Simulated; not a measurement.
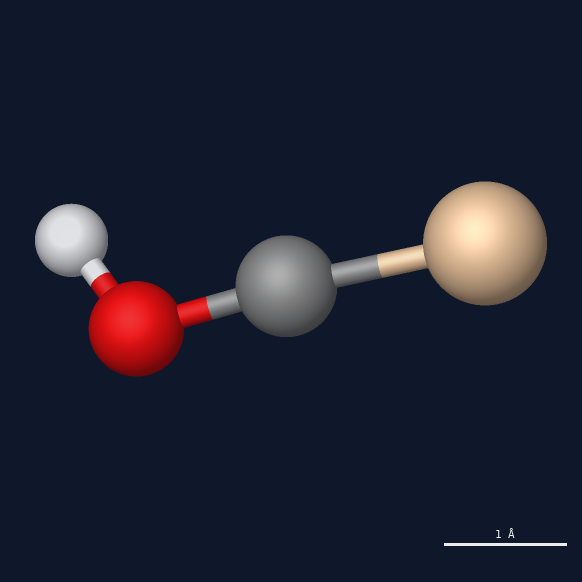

Rendered structure (ball-and-stick style). Colours: oxygen red, carbon grey, silicon light orange, hydrogen white.

The species is neutral and a spin doublet. Computed geometry: PBE0-D4/def2-TZVP optimisation. No frequency run is at hand to confirm it as a minimum.

### Which formula does it have?

CHOSi, 4 atoms: 1 carbon, 1 hydrogen, 1 oxygen and 1 silicon.

### How many bonds of each kind are drawn?

1 C–O, 1 C–Si, 1 O–H.

### Give a SMILES string for it.

OC#[Si]

The PBE0-D4/def2-TZVP relaxation behind this (4 atoms in its input) took 16 s on 2 threads of Arm Neoverse V2. The host was shared, so the time is rough. The program was a development build.
